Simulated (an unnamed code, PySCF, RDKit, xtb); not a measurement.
# C2HF3Ti: which of the isomers drawn lies lowest?, part 2 of 2

A sample of isomers of C2HF3Ti is drawn. Aim: find which of them has the lowest free energy at 298.15 K, then its properties. The sample is small against all isomers, and the most stable one of this formula need not be in it. One structure proposed beforehand is put among the starts (marked given), to see whether the search confirms or beats it.

xtb, the unnamed code and PySCF; isolated molecules. The steps go on from the part before.

**12. The ranking**

Energies in kcal/mol from c412a; G adds the thermal terms to the CCSD(T)/def2-SVP energy.

| label | SMILES | spin | PBE0-D4/def2-SVP | HF/def2-SVP | MP2/def2-SVP | CCSD(T)/def2-SVP | G | share at equilibrium | T1 |
| --- | --- | --- | --- | --- | --- | --- | --- | --- | --- |
| c412a | C#[C][Ti]([F])([F])[F] | singlet | 0.0 | 0.0 | 0.0 | 0.0 | 0.0 | 100.0 % | 0.021 |
| c673 | [F][C]1[CH][Ti]1([F])[F] ‡ | triplet | 67.8 | 42.2 | 92.8 | 82.3 | 80.1 | < 0.1 % | 0.025 |
| c919 | [CH][C][Ti]([F])([F])[F] ‡ | triplet | 76.1 | 53.3 | 122.4 | 85.9 | 81.7 | < 0.1 % | 0.057 |

‡ marks the bonded skeleton alone, with all bonds drawn single: no Lewis structure was assigned that passes a check against the bond lengths.

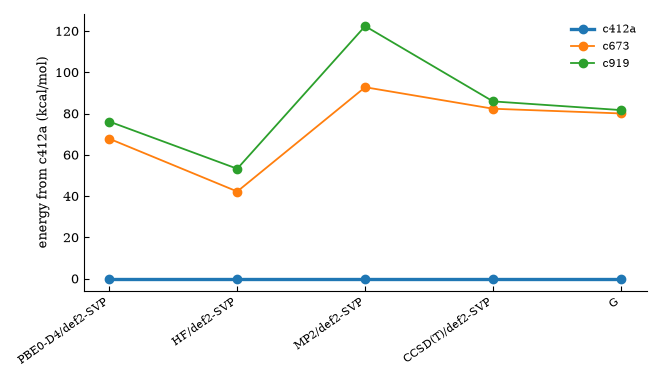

The finalists at each level, measured from c412a.

Lowest found: c412a, `C#[C][Ti]([F])([F])[F]`, a singlet of point group C3v. Bond lengths: C1–C2 1.225 Å, C2–Ti6 2.001 Å, F3–Ti6 1.724 Å, F4–Ti6 1.724 Å, F5–Ti6 1.724 Å, C1–H7 1.078 Å. Angles: C1–C2–Ti6 179.9°, C2–Ti6–F3 108.8°, C2–Ti6–F4 108.8°, C2–Ti6–F5 108.8°, F3–Ti6–F4 110.2°, F3–Ti6–F5 110.2°, F4–Ti6–F5 110.2°, C2–C1–H7 180.0°.

```xyz
7

C     0.0282   -1.5476    1.4265
C     0.0161   -0.6506    0.5924
F    -1.2247    0.4685   -1.9385
F     1.5438    0.8793   -1.5341
F    -0.3391    2.3063    0.0198
Ti   -0.0018    0.8123   -0.7725
H     0.0387   -2.3363    2.1606
```

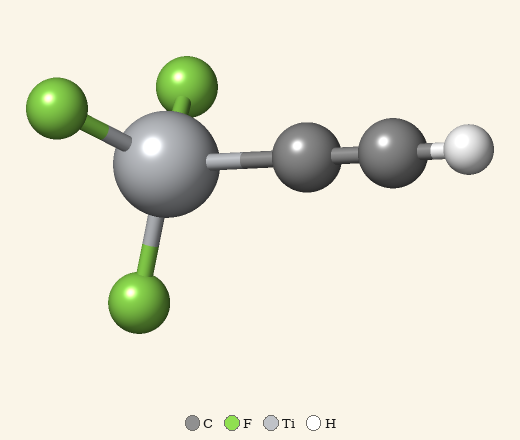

The lowest structure found, seen from a chosen angle (carbon grey, fluorine green, titanium light grey, hydrogen white).

**13. Density, orbitals and dipole (PBE0/def2-TZVPD)**

Contents of input.yaml:

```yaml
crystal:
  periodic: [false, false, false]
  atoms:
    - {symbol: C, position_ang: [0.028218, -1.547581, 1.426540]}
    - {symbol: C, position_ang: [0.016107, -0.650626, 0.592435]}
    - {symbol: F, position_ang: [-1.224711, 0.468459, -1.938471]}
    - {symbol: F, position_ang: [1.543814, 0.879263, -1.534143]}
    - {symbol: F, position_ang: [-0.339075, 2.306331, 0.019762]}
    - {symbol: Ti, position_ang: [-0.001758, 0.812341, -0.772466]}
    - {symbol: H, position_ang: [0.038704, -2.336287, 2.160643]}
basis:
  gaussian:
    orbitals: def2-TZVPD
hamiltonian:
  xc: {name: PBE0}
output:
  forces: true
  orbitals: {seedname: orbitals}
magnetization:
  spin_polarized: false
  initial_magnetization: 0
```

Run with:

```
$ dft run input.yaml --threads 2 --pin off --max-ram 5220MiB --events-out events.jsonl --progress --plain --runs-dir runs
```

Standard output (excerpt; [...] marks lines left out):

```text
Warning: RAYON_NUM_THREADS=2 ignored (pool sized by the plan → 2); use --threads N
Functional definition: PBE0
  name "PBE0"
[...]
1480 factors; their error is unknown
[...]
mean field -33348.82413259 eV, -1225.5466822279 hartree, gradient 4.2e-5 eV, S^2 0.000000; 0 other end points of the search recorded, 0 dependent functions left out
[...]
reference -33348.82418552 eV, -1225.5466841729 hartree; 31, 31 occupied and 220, 220 virtual orbitals, 1480 factors
Total energy: -33348.82418552 eV, -1225.5466841729 hartree
Atom 0 at     0.028218    -1.547581     1.426540 Å, force    -0.007357     0.502550    -0.465081 eV/Å
Atom 1 at     0.016107    -0.650626     0.592435 Å, force     0.013120    -0.933481     0.866416 eV/Å
Atom 2 at    -1.224711     0.468459    -1.938471 Å, force    -0.426718    -0.125589    -0.401749 eV/Å
Atom 3 at     1.543814     0.879263    -1.534143 Å, force     0.539504     0.017733    -0.260682 eV/Å
Atom 4 at    -0.339075     2.306331     0.019762 Å, force    -0.117711     0.515833     0.281802 eV/Å
Atom 5 at    -0.001758     0.812341    -0.772466 Å, force     0.002721    -0.248190     0.232149 eV/Å
Atom 6 at     0.038704    -2.336287     2.160643 Å, force    -0.003558     0.271143    -0.252855 eV/Å
Dipole moment:     0.003452    -0.262214     0.244004 e Å
```

Run time: 6.6 s. Hardware: 2 threads of Intel Xeon 6975P-C (Granite Rapids), shared host; peak memory 0.79 GiB.

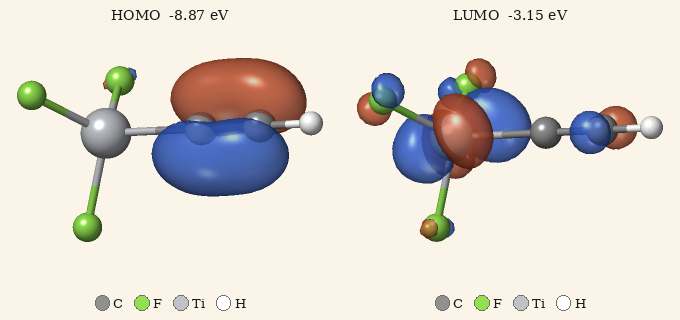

Frontier orbitals of this run, surfaces at ±0.2 Å^-3/2.

**14. Frequencies after a tight-binding relaxation (GFN2-xTB)**

Contents of start.xyz:

```xyz
7
c412a
C      0.028218    -1.547581     1.426540
C      0.016107    -0.650626     0.592435
F     -1.224711     0.468459    -1.938471
F      1.543814     0.879263    -1.534143
F     -0.339075     2.306331     0.019762
Ti    -0.001758     0.812341    -0.772466
H      0.038704    -2.336287     2.160643
```

Run with:

```
$ xtb start.xyz --gfn 2 --ohess tight
```

Standard output (excerpt; [...] marks lines left out):

```text
* xtb version 6.7.1
[...]
          :  # basis functions                  31          :
[...]
          :  # electrons                        34          :
[...]
          :  Hamiltonian                  GFN2-xTB          :
[...]
          :  net charge                          0          :
          :  unpaired electrons                  0          :
[...]
   *** convergence criteria satisfied after 12 iterations ***
[...]
   *** GEOMETRY OPTIMIZATION CONVERGED AFTER 7 ITERATIONS ***
[...]
   *** convergence criteria satisfied after 3 iterations ***
[...]
         ::                     SUMMARY                     ::
         :::::::::::::::::::::::::::::::::::::::::::::::::::::
         :: total energy             -20.810170727309 Eh    ::
         :: gradient norm              0.000030655902 Eh/a0 ::
         :: HOMO-LUMO gap              3.520931056271 eV    ::
         ::.................................................::
         :: SCC energy               -20.986065083784 Eh    ::
         :: -> isotropic ES            0.073427299192 Eh    ::
         :: -> anisotropic ES         -0.004574850916 Eh    ::
         :: -> anisotropic XC          0.007588526165 Eh    ::
         :: -> dispersion             -0.003320398271 Eh    ::
         :: repulsion energy           0.175894356475 Eh    ::
         :: add. restraining           0.000000000000 Eh    ::
         :: total charge               0.000000000000 e     ::
         :::::::::::::::::::::::::::::::::::::::::::::::::::::
[...]
        17        2.0000           -0.4486854             -12.2094 (HOMO)
        18                         -0.3192935              -8.6884 (LUMO)
[...]
     #   Z          covCN         q      C6AA      α(0)
     1   6 C        1.916    -0.045    32.308     9.179
     2   6 C        1.816    -0.171    36.113     9.710
     3   9 F        0.664    -0.381    13.309     4.306
     4   9 F        0.664    -0.381    13.309     4.306
     5   9 F        0.664    -0.381    13.309     4.306
     6  22 Ti       2.836     1.253   100.412    24.470
     7   1 H        0.927     0.107     1.724     2.053
[...]
          | TOTAL ENERGY              -20.810170727310 Eh   |
          | TOTAL ENTHALPY            -20.777647621183 Eh   |
          | TOTAL FREE ENERGY         -20.818432939339 Eh   |
          | GRADIENT NORM               0.000030635650 Eh/α |
[...]
```

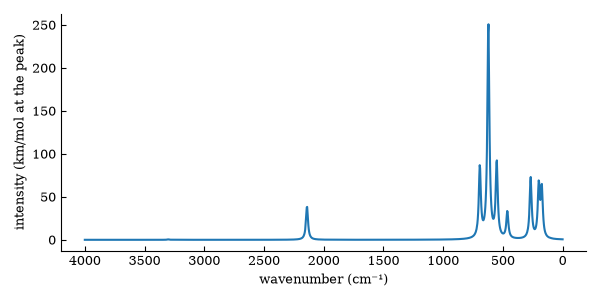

Harmonic infrared spectrum, unscaled, lines broadened by 10 cm⁻¹.

**15. Electronic excitations (TD-PBE0/def2-SVPD)**

An in-house driver calls PySCF's response routines at TD-PBE0/def2-SVPD; it has no typed input.

Standard output:

```text
coarse grid: 36184 points
cycle   1  E = -1224.7015271846  dE =  2.452e-01  |g| = 1.202e+00  |ddm| = 5.404e+00
cycle   2  E = -1218.0454073339  dE =  6.656e+00  |g| = 6.815e+00  |ddm| = 7.137e+00
cycle   3  E = -1224.8869050239  dE = -6.841e+00  |g| = 7.852e-01  |ddm| = 5.977e+00
cycle   4  E = -1224.9504798045  dE = -6.357e-02  |g| = 4.653e-01  |ddm| = 1.084e+00
cycle   5  E = -1225.0057303486  dE = -5.525e-02  |g| = 8.607e-02  |ddm| = 5.571e-01
cycle   6  E = -1225.0074505536  dE = -1.720e-03  |g| = 1.485e-02  |ddm| = 2.034e-01
cycle   7  E = -1225.0074784505  dE = -2.790e-05  |g| = 8.560e-03  |ddm| = 2.960e-02
cycle   8  E = -1225.0074991445  dE = -2.069e-05  |g| = 6.057e-04  |ddm| = 1.157e-02
cycle   9  E = -1225.0074992828  dE = -1.383e-07  |g| = 2.989e-04  |ddm| = 1.836e-03
final grid: 75856 points
cycle  10  E = -1225.0074717177  dE = -6.099e-08  |g| = 6.673e-04  |ddm| = 6.482e-03
cycle  11  E = -1225.0074710542  dE =  6.635e-07  |g| = 1.869e-03  |ddm| = 3.578e-03
cycle  12  E = -1225.0074718148  dE = -7.606e-07  |g| = 4.465e-05  |ddm| = 2.644e-03
cycle  13  E = -1225.0074718149  dE = -1.071e-10  |g| = 3.728e-05  |ddm| = 5.930e-05
cycle  14  E = -1225.0074718152  dE = -2.588e-10  |g| = 3.923e-06  |ddm| = 3.012e-05
converged SCF energy = -1225.0074718152

Static polarisability (au): isotropic 56.693, principal 44.542 44.543 80.993

Singlet excitations
state   eV       nm        f      main configurations
  1   4.0011    309.9   0.00000   H-1->L 0.27, H->L+1 0.27, H->L 0.22
  2   4.1017    302.3   0.00019   H-1->L+1 0.49, H->L 0.49
  3   4.1018    302.3   0.00019   H->L+1 0.49, H-1->L 0.49
  4   4.9983    248.1   0.11908   H-1->L+1 0.22, H->L 0.22, H->L+1 0.18
  5   5.6259    220.4   0.00695   H-1->L+2 0.87, H->L+2 0.09
  6   5.6259    220.4   0.00699   H->L+2 0.87, H-1->L+2 0.09
  7   5.7052    217.3   0.00000   H-1->L+3 0.32, H->L+4 0.32, H->L+3 0.17
  8   5.7564    215.4   0.00048   H->L+4 0.42, H-1->L+3 0.42

Triplet excitations (Tamm-Dancoff, eV): 3.5196 3.7364 3.7367
```

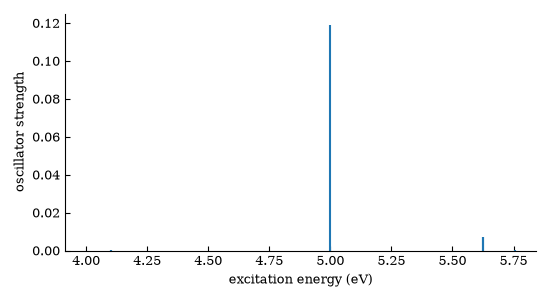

Vertical excitations as sticks.

The roots found:

| excited state | energy (eV) | strength |
| --- | --- | --- |
| 1 | 4.001 | 0.0000 |
| 2 | 4.102 | 0.0002 |
| 3 | 4.102 | 0.0002 |
| 4 | 4.998 | 0.1191 |
| 5 | 5.626 | 0.0069 |
| 6 | 5.626 | 0.0070 |
| 7 | 5.705 | 0.0000 |
| 8 | 5.756 | 0.0005 |

**16. NMR shieldings (GIAO PBE0/pcSseg-1)**

An in-house driver calls PySCF's response routines at GIAO PBE0/pcSseg-1; it has no typed input.

Standard output:

```text
coarse grid: 36184 points
cycle   1  E = -1224.9174182606  dE =  2.868e-01  |g| = 1.333e+00  |ddm| = 3.317e+00
cycle   2  E = -1216.6649283530  dE =  8.252e+00  |g| = 8.141e+00  |ddm| = 3.243e+00
cycle   3  E = -1225.0897279397  dE = -8.425e+00  |g| = 9.821e-01  |ddm| = 2.560e+00
cycle   4  E = -1225.1953322201  dE = -1.056e-01  |g| = 4.806e-01  |ddm| = 7.419e-01
cycle   5  E = -1225.2502558642  dE = -5.492e-02  |g| = 1.010e-01  |ddm| = 3.704e-01
cycle   6  E = -1225.2522814000  dE = -2.026e-03  |g| = 2.602e-02  |ddm| = 6.404e-02
cycle   7  E = -1225.2523658444  dE = -8.444e-05  |g| = 1.135e-02  |ddm| = 2.239e-02
cycle   8  E = -1225.2524017806  dE = -3.594e-05  |g| = 5.653e-04  |ddm| = 9.901e-03
cycle   9  E = -1225.2524018839  dE = -1.034e-07  |g| = 3.999e-04  |ddm| = 7.937e-04
final grid: 75856 points
cycle  10  E = -1225.2523411370  dE =  4.090e-08  |g| = 1.033e-03  |ddm| = 1.473e-03
cycle  11  E = -1225.2523396169  dE =  1.520e-06  |g| = 2.998e-03  |ddm| = 2.730e-03
cycle  12  E = -1225.2523413466  dE = -1.730e-06  |g| = 7.125e-05  |ddm| = 1.975e-03
cycle  13  E = -1225.2523413474  dE = -8.022e-10  |g| = 3.490e-05  |ddm| = 7.024e-05
cycle  14  E = -1225.2523413476  dE = -2.208e-10  |g| = 1.035e-05  |ddm| = 2.495e-05
converged SCF energy = -1225.2523413476

GIAO shielding tensors (ppm)
atom      isotropic    diamagn.    paramagn.     s11        s22        s33       span
  0 C      102.894     261.148    -158.254     30.009     30.019    248.654    218.644
  1 C       33.255     273.375    -240.121    -88.130    -88.117    276.011    364.141
  2 F     -203.481     477.023    -680.504   -559.123   -397.846    346.526    905.649
  3 F     -203.486     477.022    -680.508   -559.130   -397.853    346.526    905.655
  4 F     -203.522     477.020    -680.543   -559.265   -397.823    346.521    905.785
  5 Ti    -186.596    1600.247   -1786.843   -316.168   -316.100     72.480    388.648
  6 H       29.187      31.411      -2.224     24.975     24.975     37.610     12.634
```

Isotropic shieldings, averaged over atoms that the bond graph makes equivalent (absolute, not shifts):

| atoms | shielding (ppm) |
| --- | --- |
| C1 | 102.9 |
| C2 | 33.3 |
| F3, F4, F5 | -203.5 |
| Ti6 | -186.6 |
| H7 | 29.19 |

**17. The cation at the same geometry (PBE0/def2-TZVPD)**

Edit input.yaml of step 13 so:

```diff
@@ -13,9 +13,7 @@
     orbitals: def2-TZVPD
+total_charge: 1
+magnetization:
+  spin_polarized: true
+  initial_magnetization: 1
 hamiltonian:
-  xc: {name: PBE0}
-output:
-  forces: true
-  orbitals: {seedname: orbitals}
-magnetization:
-  spin_polarized: false
-  initial_magnetization: 0
+  xc: pbe0
```

Run with:

```
$ dft run input.yaml --threads 2 --pin off --max-ram 5220MiB --events-out events.jsonl --progress --plain --runs-dir runs
```

Standard output (excerpt; [...] marks lines left out):

```text
Warning: RAYON_NUM_THREADS=2 ignored (pool sized by the plan → 2); use --threads N
[... 2 set-up lines as earlier in the session ...]
[...]
1480 factors; their error is unknown
[...]
mean field -33337.71156086 eV, -1225.1383027491 hartree, gradient 1.4e-7 eV, S^2 0.752984; 2 other end points of the search recorded, 0 dependent functions left out
reference -33337.71161026 eV, -1225.1383045645 hartree; 31, 30 occupied and 220, 221 virtual orbitals, 1480 factors
Total energy: -33337.71161026 eV, -1225.1383045645 hartree
```

Run time: 3.6 min. Hardware: 2 threads of Intel Xeon 6975P-C (Granite Rapids), shared host; peak memory 1.4 GiB.

Difference from the parent: 11.11 eV.

**18. The anion at the same geometry (PBE0/def2-TZVPD)**

Edit input.yaml of step 17 so:

```diff
@@ -13,3 +13,6 @@
     orbitals: def2-TZVPD
-total_charge: 1
+scf:
+  lower_state_search: off
+hamiltonian:
+  xc: {name: PBE0}
 magnetization:
@@ -17,3 +20,2 @@
   initial_magnetization: 1
-hamiltonian:
-  xc: pbe0
+total_charge: -1
```

Run with:

```
$ dft run input.yaml --threads 2 --pin off --max-ram 5220MiB --events-out events.jsonl --progress --plain --runs-dir runs
```

Standard output (excerpt; [...] marks lines left out):

```text
Warning: RAYON_NUM_THREADS=2 ignored (pool sized by the plan → 2); use --threads N
[... 2 set-up lines as earlier in the session ...]
[...]
1480 factors; their error is unknown
[...]
mean field -33349.99008001 eV, -1225.5895300051 hartree, gradient 3.1e-6 eV, S^2 0.755420; 0 other end points of the search recorded, 0 dependent functions left out
reference -33349.99013538 eV, -1225.5895320400 hartree; 32, 31 occupied and 219, 220 virtual orbitals, 1480 factors
Total energy: -33349.99013538 eV, -1225.5895320400 hartree
Checks for a lower state left out: stability, starts, cluster_reference, orbital_swaps, neighbouring_geometries, increment
```

Run time: 26 s. Hardware: 2 threads of Intel Xeon 6975P-C (Granite Rapids), shared host; peak memory 1.4 GiB.

Parent less the species with the added electron: 1.17 eV.

**19. The triplet at the same geometry (PBE0/def2-TZVPD)**

Edit input.yaml of step 18 so:

```diff
@@ -1 +1,4 @@
+basis:
+  gaussian:
+    orbitals: def2-TZVPD
 crystal:
@@ -10,12 +13,6 @@
     - {symbol: H, position_ang: [0.038704, -2.336287, 2.160643]}
-basis:
-  gaussian:
-    orbitals: def2-TZVPD
-scf:
-  lower_state_search: off
-hamiltonian:
-  xc: {name: PBE0}
 magnetization:
   spin_polarized: true
-  initial_magnetization: 1
-total_charge: -1
+  initial_magnetization: 2
+hamiltonian:
+  xc: pbe0
```

Run with:

```
$ dft run input.yaml --threads 2 --pin off --max-ram 5220MiB --events-out events.jsonl --progress --plain --runs-dir runs
```

Standard output (excerpt; [...] marks lines left out):

```text
Warning: RAYON_NUM_THREADS=2 ignored (pool sized by the plan → 2); use --threads N
[... 2 set-up lines as earlier in the session ...]
[...]
1480 factors; their error is unknown
[...]
mean field -33345.03038470 eV, -1225.4072645645 hartree, gradient 3.2e-6 eV, S^2 2.006325; 8 other end points of the search recorded, 0 dependent functions left out
reference -33345.03043400 eV, -1225.4072663762 hartree; 32, 30 occupied and 219, 221 virtual orbitals, 1480 factors
Total energy: -33345.03043400 eV, -1225.4072663762 hartree
```

Run time: 3 min. Hardware: 2 threads of Intel Xeon 6975P-C (Granite Rapids), shared host; peak memory 1.4 GiB.

It lies 3.79 eV above the singlet.

**20. What came out**

What follows sums up all 2 parts.

| quantity | value |
| --- | --- |
| lowest structure found | C#[C][Ti]([F])([F])[F], singlet, C3v |
| next finalist | [F][C]1[CH][Ti]1([F])[F] ‡, triplet, 80.1 kcal/mol higher in G |
| share at equilibrium, among the finalists | 100.0 % |
| funnel | 8 starts, 4 minima at GFN2-xTB, 5 screening runs, 3 relaxed, 3 ranked |
| harmonic wavenumbers, lowest and highest (PBE0-D4/def2-SVP) | 109 and 3460 cm⁻¹ |
| rotational constants, same geometry | 0.111, 0.06118, 0.06118 cm⁻¹ |
| dipole moment (PBE0/def2-TZVPD) | 1.72 D |
| HOMO energy (PBE0/def2-TZVPD) | -8.87 eV |
| LUMO energy (PBE0/def2-TZVPD) | -3.15 eV |
| HOMO–LUMO gap (PBE0/def2-TZVPD) | 5.72 eV |
| lowest excitation (TD-PBE0/def2-SVPD) | 4.00 eV (f = 0.000) |
| lowest triplet excitation, same level, Tamm-Dancoff | 3.52 eV |
| vertical ionisation energy | 11.11 eV |
| vertical electron affinity | 1.17 eV |
| vertical triplet less singlet | +3.79 eV |

In words: `C#[C][Ti]([F])([F])[F]` comes out lowest. Among the finalists first place is clear (80.1 kcal/mol); structures outside the list aren't covered. PBE0-D4/def2-SVP, HF/def2-SVP and MP2/def2-SVP already put its bonding pattern lowest among the structures in one piece. A large T1 diagnostic among the finalists warns that one reference determinant may not suffice. It concerns: the winner; the finalist [CH][C][Ti]([F])([F])[F] ‡ (triplet). The structure proposed beforehand is the winner. The search is not exhaustive (a finite list of starts, one conformer a finalist), so a lower isomer can't be ruled out. Only 1 drawn pattern was tried, so whole families of isomers are missing, and the result ranks this sample alone.

‡ marks the bonded skeleton alone, with all bonds drawn single: no Lewis structure was assigned that passes a check against the bond lengths.
